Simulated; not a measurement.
## Molecular dynamics of CH4N2OSi (part 1 of 3)

- system: CH4N2OSi
- method: RKS PBE0-D4/def2-SVP

It belongs to a series of runs on one base structure; here: dynamics from the highest image of the converged band.

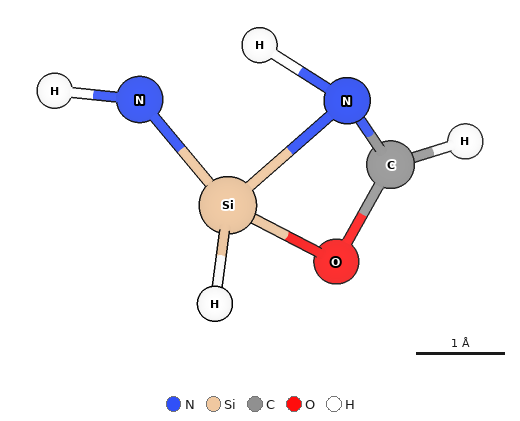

*The input geometry (ball-and-stick view, seen at a tilt).*

**The input**
```yaml
crystal:
  periodic: [false, false, false]
  atoms:
    - { symbol: "N", position_ang: [0.42175, 0.613587, 1.463955] }
    - { symbol: Si, position_ang: [-0.355919, -0.541105, 0.61678] }
    - { symbol: "N", position_ang: [0.896844, -0.33771, -0.688891] }
    - { symbol: C, position_ang: [-0.086487, 0.036364, -1.479065] }
    - { symbol: O, position_ang: [-1.271472, -0.080147, -0.975071] }
    - { symbol: H, position_ang: [0.266266, 1.14217, 2.311602] }
    - { symbol: H, position_ang: [1.205786, 0.461738, 0.182261] }
    - { symbol: H, position_ang: [-1.00802, -1.801481, 1.043174] }
    - { symbol: H, position_ang: [0.019752, 0.460284, -2.491844] }
basis:
  gaussian: { orbitals: def2-SVP }
hamiltonian:
  xc: pbe0
  dispersion: d4
md:
  timestep: 0.5
  n_steps: 200
  ensemble: nve
  temperature: 100.0
  initial_velocities: maxwell_boltzmann
  seed: 6705
```

Launched with:
```bash
dft run input.yaml --threads 2 --pin off --max-ram 3072MiB --backend cpu --events-out ev --progress --plain --runs-dir out
```

**Log**
```
Engine: dft, x86_64-unknown-linux-gnu
Functional definition: PBE0
  parameter a = 0.25
  parameter kappa = 0.804
  parameter beta = 0.06672455060314922
  exchange = (1 - a)*pbe_x(kappa = kappa, mu = beta*pi^2/3) + a*exact_x
  correlation = pbe_c(beta = beta)
1019 factors; integrals over basis functions are off by at most 3.2e-4 eV
mean field evaluation 1: about -13977.9195 eV, gradient 7.0e1 eV
mean field evaluation 2: about -13945.1173 eV, gradient 1.3e2 eV
mean field evaluation 4: about -13987.7498 eV, gradient 1.1e1 eV
mean field evaluation 8: about -13987.9460 eV, gradient 5.4e-1 eV
mean field evaluation 16: about -13987.9690 eV, gradient 8.8e-5 eV
mean field -13987.96901804 eV, -514.0483800269 hartree, gradient 8.8e-5 eV, S^2 0.000000; 0 other end points of the search recorded, 0 dependent functions left out
the calculation of the forces begins
reference -13987.96904251 eV, -514.0483809262 hartree; 23, 23 occupied and 71, 71 virtual orbitals, 1019 factors
md step     0: t =     0.00 fs  T =   100.0 K  F+E_penalty+E_count = -13988.13300150 eV  E_kin = 0.090482 eV  conserved = -13988.04251950 eV  (28 SCF iters)
these checks for a lower state are left out or cut short: starts, cluster_reference, orbital_swaps, neighbouring_geometries, increment
1019 factors; integrals over basis functions are off by at most 3.4e-4 eV
mean field -13987.96566508 eV, -514.0482568079 hartree, gradient 1.6e-5 eV, S^2 0.000000; 0 other end points of the search recorded, 0 dependent functions left out
the calculation of the forces begins
reference -13987.96568959 eV, -514.0482577088 hartree; 23, 23 occupied and 71, 71 virtual orbitals, 1019 factors
md step     1: t =     0.50 fs  T =    96.4 K  F+E_penalty+E_count = -13988.12960135 eV  E_kin = 0.087183 eV  conserved = -13988.04241820 eV  (33 SCF iters)
[... from here on the SCF iterations and repeated set-up lines of each step are left out, up to the last step ...]
md step     2: t =     1.00 fs  T =    86.9 K  F+E_penalty+E_count = -13988.12086156 eV  E_kin = 0.078652 eV  conserved = -13988.04220997 eV  (33 SCF iters)
md step     3: t =     1.50 fs  T =    75.1 K  F+E_penalty+E_count = -13988.10997636 eV  E_kin = 0.067992 eV  conserved = -13988.04198403 eV  (26 SCF iters)
md step     4: t =     2.00 fs  T =    64.8 K  F+E_penalty+E_count = -13988.10046852 eV  E_kin = 0.058650 eV  conserved = -13988.04181876 eV  (26 SCF iters)
md step     5: t =     2.50 fs  T =    58.8 K  F+E_penalty+E_count = -13988.09493586 eV  E_kin = 0.053172 eV  conserved = -13988.04176358 eV  (26 SCF iters)
md step     6: t =     3.00 fs  T =    57.9 K  F+E_penalty+E_count = -13988.09424865 eV  E_kin = 0.052416 eV  conserved = -13988.04183244 eV  (26 SCF iters)
md step     7: t =     3.50 fs  T =    61.1 K  F+E_penalty+E_count = -13988.09732445 eV  E_kin = 0.055323 eV  conserved = -13988.04200185 eV  (26 SCF iters)
md step     8: t =     4.00 fs  T =    65.6 K  F+E_penalty+E_count = -13988.10152322 eV  E_kin = 0.059313 eV  conserved = -13988.04221040 eV  (26 SCF iters)
md step     9: t =     4.50 fs  T =    67.7 K  F+E_penalty+E_count = -13988.10364398 eV  E_kin = 0.061275 eV  conserved = -13988.04236860 eV  (33 SCF iters)
md step    10: t =     5.00 fs  T =    65.1 K  F+E_penalty+E_count = -13988.10133373 eV  E_kin = 0.058945 eV  conserved = -13988.04238917 eV  (33 SCF iters)
md step    11: t =     5.50 fs  T =    57.7 K  F+E_penalty+E_count = -13988.09441004 eV  E_kin = 0.052172 eV  conserved = -13988.04223763 eV  (33 SCF iters)
md step    12: t =     6.00 fs  T =    47.9 K  F+E_penalty+E_count = -13988.08532079 eV  E_kin = 0.043344 eV  conserved = -13988.04197680 eV  (27 SCF iters)
md step    13: t =     6.50 fs  T =    40.2 K  F+E_penalty+E_count = -13988.07812269 eV  E_kin = 0.036370 eV  conserved = -13988.04175310 eV  (26 SCF iters)
md step    14: t =     7.00 fs  T =    38.2 K  F+E_penalty+E_count = -13988.07624700 eV  E_kin = 0.034542 eV  conserved = -13988.04170476 eV  (26 SCF iters)
md step    15: t =     7.50 fs  T =    42.6 K  F+E_penalty+E_count = -13988.08043658 eV  E_kin = 0.038581 eV  conserved = -13988.04185530 eV  (26 SCF iters)
md step    16: t =     8.00 fs  T =    51.2 K  F+E_penalty+E_count = -13988.08839557 eV  E_kin = 0.046300 eV  conserved = -13988.04209572 eV  (26 SCF iters)
md step    17: t =     8.50 fs  T =    59.8 K  F+E_penalty+E_count = -13988.09640805 eV  E_kin = 0.054136 eV  conserved = -13988.04227248 eV  (33 SCF iters)
md step    18: t =     9.00 fs  T =    65.6 K  F+E_penalty+E_count = -13988.10166215 eV  E_kin = 0.059371 eV  conserved = -13988.04229098 eV  (33 SCF iters)
md step    19: t =     9.50 fs  T =    68.1 K  F+E_penalty+E_count = -13988.10374729 eV  E_kin = 0.061597 eV  conserved = -13988.04215068 eV  (28 SCF iters)
md step    20: t =    10.00 fs  T =    69.4 K  F+E_penalty+E_count = -13988.10473431 eV  E_kin = 0.062819 eV  conserved = -13988.04191546 eV  (33 SCF iters)
md step    21: t =    10.50 fs  T =    73.6 K  F+E_penalty+E_count = -13988.10823461 eV  E_kin = 0.066570 eV  conserved = -13988.04166425 eV  (32 SCF iters)
md step    22: t =    11.00 fs  T =    84.8 K  F+E_penalty+E_count = -13988.11817047 eV  E_kin = 0.076713 eV  conserved = -13988.04145772 eV  (32 SCF iters)
md step    23: t =    11.50 fs  T =   106.6 K  F+E_penalty+E_count = -13988.13779917 eV  E_kin = 0.096475 eV  conserved = -13988.04132416 eV  (32 SCF iters)
md step    24: t =    12.00 fs  T =   141.5 K  F+E_penalty+E_count = -13988.16924751 eV  E_kin = 0.127990 eV  conserved = -13988.04125717 eV  (32 SCF iters)
md step    25: t =    12.50 fs  T =   190.6 K  F+E_penalty+E_count = -13988.21363357 eV  E_kin = 0.172421 eV  conserved = -13988.04121272 eV  (32 SCF iters)
md step    26: t =    13.00 fs  T =   254.9 K  F+E_penalty+E_count = -13988.27179603 eV  E_kin = 0.230681 eV  conserved = -13988.04111511 eV  (32 SCF iters)
md step    27: t =    13.50 fs  T =   336.7 K  F+E_penalty+E_count = -13988.34553095 eV  E_kin = 0.304647 eV  conserved = -13988.04088355 eV  (32 SCF iters)
md step    28: t =    14.00 fs  T =   440.3 K  F+E_penalty+E_count = -13988.43887565 eV  E_kin = 0.398365 eV  conserved = -13988.04051074 eV  (31 SCF iters)
md step    29: t =    14.50 fs  T =   572.6 K  F+E_penalty+E_count = -13988.55830967 eV  E_kin = 0.518139 eV  conserved = -13988.04017083 eV  (31 SCF iters, 3 dispersion substeps)
md step    30: t =    15.00 fs  T =   740.5 K  F+E_penalty+E_count = -13988.71033699 eV  E_kin = 0.670047 eV  conserved = -13988.04028967 eV  (31 SCF iters, 3 dispersion substeps)
md step    31: t =    15.50 fs  T =   943.4 K  F+E_penalty+E_count = -13988.89523443 eV  E_kin = 0.853648 eV  conserved = -13988.04158664 eV  (31 SCF iters, 3 dispersion substeps)
md step    32: t =    16.00 fs  T =  1163.0 K  F+E_penalty+E_count = -13989.09711682 eV  E_kin = 1.052336 eV  conserved = -13988.04478072 eV  (30 SCF iters, 3 dispersion substeps)
md step    33: t =    16.50 fs  T =  1354.2 K  F+E_penalty+E_count = -13989.27497354 eV  E_kin = 1.225295 eV  conserved = -13988.04967806 eV  (32 SCF iters, 3 dispersion substeps)
md step    34: t =    17.00 fs  T =  1453.3 K  F+E_penalty+E_count = -13989.36845771 eV  E_kin = 1.314954 eV  conserved = -13988.05350357 eV  (32 SCF iters, 3 dispersion substeps)
md step    35: t =    17.50 fs  T =  1425.1 K  F+E_penalty+E_count = -13989.34017508 eV  E_kin = 1.289502 eV  conserved = -13988.05067261 eV  (31 SCF iters, 3 dispersion substeps)
md step    36: t =    18.00 fs  T =  1335.6 K  F+E_penalty+E_count = -13989.24847973 eV  E_kin = 1.208496 eV  conserved = -13988.03998385 eV  (31 SCF iters, 3 dispersion substeps)
md step    37: t =    18.50 fs  T =  1340.8 K  F+E_penalty+E_count = -13989.24715569 eV  E_kin = 1.213222 eV  conserved = -13988.03393383 eV  (29 SCF iters, 3 dispersion substeps)
md step    38: t =    19.00 fs  T =  1518.0 K  F+E_penalty+E_count = -13989.41583572 eV  E_kin = 1.373488 eV  conserved = -13988.04234740 eV  (30 SCF iters, 3 dispersion substeps)
md step    39: t =    19.50 fs  T =  1753.6 K  F+E_penalty+E_count = -13989.64021376 eV  E_kin = 1.586667 eV  conserved = -13988.05354697 eV  (30 SCF iters, 3 dispersion substeps)
md step    40: t =    20.00 fs  T =  1880.6 K  F+E_penalty+E_count = -13989.75777041 eV  E_kin = 1.701617 eV  conserved = -13988.05615297 eV  (30 SCF iters, 3 dispersion substeps)
md step    41: t =    20.50 fs  T =  1838.6 K  F+E_penalty+E_count = -13989.71589027 eV  E_kin = 1.663618 eV  conserved = -13988.05227206 eV  (32 SCF iters, 3 dispersion substeps)
md step    42: t =    21.00 fs  T =  1670.4 K  F+E_penalty+E_count = -13989.55860597 eV  E_kin = 1.511374 eV  conserved = -13988.04723177 eV  (32 SCF iters, 3 dispersion substeps)
md step    43: t =    21.50 fs  T =  1449.3 K  F+E_penalty+E_count = -13989.35482842 eV  E_kin = 1.311357 eV  conserved = -13988.04347146 eV  (32 SCF iters, 3 dispersion substeps)
md step    44: t =    22.00 fs  T =  1236.0 K  F+E_penalty+E_count = -13989.15954436 eV  E_kin = 1.118325 eV  conserved = -13988.04121917 eV  (32 SCF iters, 3 dispersion substeps)
md step    45: t =    22.50 fs  T =  1068.9 K  F+E_penalty+E_count = -13989.00717592 eV  E_kin = 0.967158 eV  conserved = -13988.04001767 eV  (32 SCF iters, 3 dispersion substeps)
md step    46: t =    23.00 fs  T =   969.5 K  F+E_penalty+E_count = -13988.91669207 eV  E_kin = 0.877266 eV  conserved = -13988.03942611 eV  (33 SCF iters, 3 dispersion substeps)
md step    47: t =    23.50 fs  T =   948.7 K  F+E_penalty+E_count = -13988.89756494 eV  E_kin = 0.858362 eV  conserved = -13988.03920275 eV  (33 SCF iters, 3 dispersion substeps)
md step    48: t =    24.00 fs  T =  1010.1 K  F+E_penalty+E_count = -13988.95325644 eV  E_kin = 0.913933 eV  conserved = -13988.03932354 eV  (33 SCF iters, 3 dispersion substeps)
md step    49: t =    24.50 fs  T =  1151.2 K  F+E_penalty+E_count = -13989.08160336 eV  E_kin = 1.041636 eV  conserved = -13988.03996764 eV  (32 SCF iters, 3 dispersion substeps)
md step    50: t =    25.00 fs  T =  1360.1 K  F+E_penalty+E_count = -13989.27219423 eV  E_kin = 1.230683 eV  conserved = -13988.04151158 eV  (31 SCF iters, 3 dispersion substeps)
md step    51: t =    25.50 fs  T =  1609.7 K  F+E_penalty+E_count = -13989.50098767 eV  E_kin = 1.456449 eV  conserved = -13988.04453904 eV  (31 SCF iters, 3 dispersion substeps)
md step    52: t =    26.00 fs  T =  1848.9 K  F+E_penalty+E_count = -13989.72259186 eV  E_kin = 1.672895 eV  conserved = -13988.04969678 eV  (31 SCF iters, 3 dispersion substeps)
md step    53: t =    26.50 fs  T =  1996.8 K  F+E_penalty+E_count = -13989.86355583 eV  E_kin = 1.806767 eV  conserved = -13988.05678907 eV  (31 SCF iters, 3 dispersion substeps)
md step    54: t =    27.00 fs  T =  1955.9 K  F+E_penalty+E_count = -13989.83194429 eV  E_kin = 1.769709 eV  conserved = -13988.06223483 eV  (31 SCF iters, 3 dispersion substeps)
md step    55: t =    27.50 fs  T =  1681.9 K  F+E_penalty+E_count = -13989.57886175 eV  E_kin = 1.521794 eV  conserved = -13988.05706783 eV  (31 SCF iters, 3 dispersion substeps)
md step    56: t =    28.00 fs  T =  1309.2 K  F+E_penalty+E_count = -13989.22220559 eV  E_kin = 1.184605 eV  conserved = -13988.03760058 eV  (27 SCF iters, 3 dispersion substeps)
md step    57: t =    28.50 fs  T =  1144.1 K  F+E_penalty+E_count = -13989.06125293 eV  E_kin = 1.035201 eV  conserved = -13988.02605165 eV  (31 SCF iters, 3 dispersion substeps)
md step    58: t =    29.00 fs  T =  1344.7 K  F+E_penalty+E_count = -13989.25763917 eV  E_kin = 1.216744 eV  conserved = -13988.04089496 eV  (31 SCF iters, 3 dispersion substeps)
md step    59: t =    29.50 fs  T =  1706.1 K  F+E_penalty+E_count = -13989.60255686 eV  E_kin = 1.543721 eV  conserved = -13988.05883551 eV  (31 SCF iters, 3 dispersion substeps)
md step    60: t =    30.00 fs  T =  1935.2 K  F+E_penalty+E_count = -13989.81281475 eV  E_kin = 1.751026 eV  conserved = -13988.06178911 eV  (31 SCF iters, 3 dispersion substeps)
md step    61: t =    30.50 fs  T =  1930.9 K  F+E_penalty+E_count = -13989.80295598 eV  E_kin = 1.747148 eV  conserved = -13988.05580767 eV  (30 SCF iters, 3 dispersion substeps)
md step    62: t =    31.00 fs  T =  1751.1 K  F+E_penalty+E_count = -13989.63351233 eV  E_kin = 1.584428 eV  conserved = -13988.04908383 eV  (30 SCF iters, 3 dispersion substeps)
md step    63: t =    31.50 fs  T =  1491.5 K  F+E_penalty+E_count = -13989.39381698 eV  E_kin = 1.349505 eV  conserved = -13988.04431193 eV  (33 SCF iters, 3 dispersion substeps)
md step    64: t =    32.00 fs  T =  1228.8 K  F+E_penalty+E_count = -13989.15314651 eV  E_kin = 1.111809 eV  conserved = -13988.04133732 eV  (33 SCF iters, 3 dispersion substeps)
md step    65: t =    32.50 fs  T =  1013.9 K  F+E_penalty+E_count = -13988.95690724 eV  E_kin = 0.917400 eV  conserved = -13988.03950691 eV  (33 SCF iters, 3 dispersion substeps)
md step    66: t =    33.00 fs  T =   879.0 K  F+E_penalty+E_count = -13988.83379066 eV  E_kin = 0.795358 eV  conserved = -13988.03843266 eV  (33 SCF iters, 3 dispersion substeps)
md step    67: t =    33.50 fs  T =   842.9 K  F+E_penalty+E_count = -13988.80071166 eV  E_kin = 0.762671 eV  conserved = -13988.03804029 eV  (33 SCF iters, 3 dispersion substeps)
md step    68: t =    34.00 fs  T =   912.1 K  F+E_penalty+E_count = -13988.86371970 eV  E_kin = 0.825282 eV  conserved = -13988.03843766 eV  (33 SCF iters, 3 dispersion substeps)
md step    69: t =    34.50 fs  T =  1079.2 K  F+E_penalty+E_count = -13989.01631587 eV  E_kin = 0.976470 eV  conserved = -13988.03984567 eV  (33 SCF iters, 3 dispersion substeps)
md step    70: t =    35.00 fs  T =  1319.1 K  F+E_penalty+E_count = -13989.23619340 eV  E_kin = 1.193534 eV  conserved = -13988.04265957 eV  (32 SCF iters, 3 dispersion substeps)
md step    71: t =    35.50 fs  T =  1583.3 K  F+E_penalty+E_count = -13989.48002484 eV  E_kin = 1.432567 eV  conserved = -13988.04745778 eV  (32 SCF iters, 3 dispersion substeps)
md step    72: t =    36.00 fs  T =  1793.7 K  F+E_penalty+E_count = -13989.67732267 eV  E_kin = 1.622974 eV  conserved = -13988.05434873 eV  (32 SCF iters, 3 dispersion substeps)
md step    73: t =    36.50 fs  T =  1850.3 K  F+E_penalty+E_count = -13989.73488994 eV  E_kin = 1.674214 eV  conserved = -13988.06067572 eV  (29 SCF iters, 3 dispersion substeps)
md step    74: t =    37.00 fs  T =  1687.6 K  F+E_penalty+E_count = -13989.58517142 eV  E_kin = 1.526946 eV  conserved = -13988.05822509 eV  (33 SCF iters, 3 dispersion substeps)
md step    75: t =    37.50 fs  T =  1396.4 K  F+E_penalty+E_count = -13989.30408559 eV  E_kin = 1.263533 eV  conserved = -13988.04055259 eV  (32 SCF iters, 3 dispersion substeps)
md step    76: t =    38.00 fs  T =  1263.1 K  F+E_penalty+E_count = -13989.16839738 eV  E_kin = 1.142847 eV  conserved = -13988.02555015 eV  (33 SCF iters, 3 dispersion substeps)
md step    77: t =    38.50 fs  T =  1491.6 K  F+E_penalty+E_count = -13989.38689226 eV  E_kin = 1.349590 eV  conserved = -13988.03730198 eV  (32 SCF iters, 3 dispersion substeps)
md step    78: t =    39.00 fs  T =  1922.2 K  F+E_penalty+E_count = -13989.79652847 eV  E_kin = 1.739241 eV  conserved = -13988.05728762 eV  (33 SCF iters, 3 dispersion substeps)
md step    79: t =    39.50 fs  T =  2245.2 K  F+E_penalty+E_count = -13990.09412097 eV  E_kin = 2.031512 eV  conserved = -13988.06260946 eV  (32 SCF iters, 3 dispersion substeps)
md step    80: t =    40.00 fs  T =  2326.1 K  F+E_penalty+E_count = -13990.16172377 eV  E_kin = 2.104690 eV  conserved = -13988.05703419 eV  (32 SCF iters, 3 dispersion substeps)
md step    81: t =    40.50 fs  T =  2212.1 K  F+E_penalty+E_count = -13990.05139634 eV  E_kin = 2.001579 eV  conserved = -13988.04981752 eV  (32 SCF iters, 3 dispersion substeps)
md step    82: t =    41.00 fs  T =  2003.8 K  F+E_penalty+E_count = -13989.85778622 eV  E_kin = 1.813110 eV  conserved = -13988.04467648 eV  (33 SCF iters, 3 dispersion substeps)
md step    83: t =    41.50 fs  T =  1782.6 K  F+E_penalty+E_count = -13989.65472713 eV  E_kin = 1.612917 eV  conserved = -13988.04181026 eV  (32 SCF iters, 3 dispersion substeps)
md step    84: t =    42.00 fs  T =  1597.1 K  F+E_penalty+E_count = -13989.48562011 eV  E_kin = 1.445129 eV  conserved = -13988.04049085 eV  (33 SCF iters, 3 dispersion substeps)
md step    85: t =    42.50 fs  T =  1471.4 K  F+E_penalty+E_count = -13989.37140364 eV  E_kin = 1.331395 eV  conserved = -13988.04000899 eV  (33 SCF iters, 3 dispersion substeps)
md step    86: t =    43.00 fs  T =  1414.9 K  F+E_penalty+E_count = -13989.32016925 eV  E_kin = 1.280267 eV  conserved = -13988.03990261 eV  (33 SCF iters, 3 dispersion substeps)
md step    87: t =    43.50 fs  T =  1430.0 K  F+E_penalty+E_count = -13989.33386027 eV  E_kin = 1.293850 eV  conserved = -13988.04001006 eV  (33 SCF iters, 3 dispersion substeps)
md step    88: t =    44.00 fs  T =  1514.3 K  F+E_penalty+E_count = -13989.41069386 eV  E_kin = 1.370214 eV  conserved = -13988.04047998 eV  (33 SCF iters, 3 dispersion substeps)
md step    89: t =    44.50 fs  T =  1659.1 K  F+E_penalty+E_count = -13989.54297033 eV  E_kin = 1.501205 eV  conserved = -13988.04176489 eV  (33 SCF iters, 3 dispersion substeps)
```

Time and hardware: the PBE0-D4/def2-SVP dynamics run behind this (9 atoms in its input) took 5.9 min of wall time on 2 threads of Intel Xeon Platinum 8488C (Sapphire Rapids), with a peak memory of 0.21 GiB. The host was shared, and the program was a development build.
